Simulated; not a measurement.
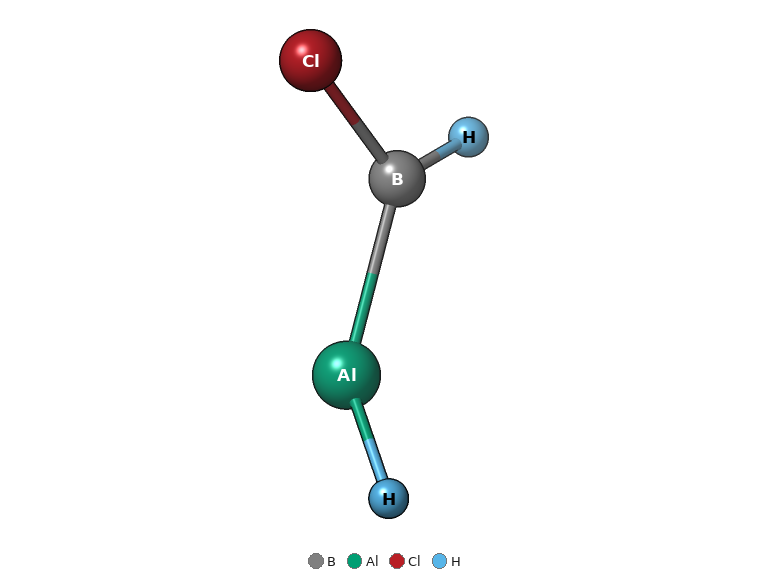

Rendered structure (ball-and-stick style).

Charge 0, doublet. Computed geometry: PBE-D4/def2-SVP optimisation. No frequency run is at hand to confirm it as a minimum.

What is the molecular formula?

Answer. AlBClH₂, 5 atoms: 1 aluminium, 1 boron, 1 chlorine and 2 hydrogen.

How many sets of symmetry-equivalent atoms are there?

Answer. 5: 1 B, 1 Al, 1 Cl, 1 H, 1 H.

Which point group does it belong to?

Answer. C1.

How many bonds of each kind are drawn?

Answer. 1 Al–B, 1 Al–H, 1 B–Cl, 1 B–H. Sticks follow a distance rule.

Time and hardware: the calculation behind this (5 atoms in its input) took 2.2 min on 2 threads of Arm Neoverse V1. The host was shared, and the program was a development build.
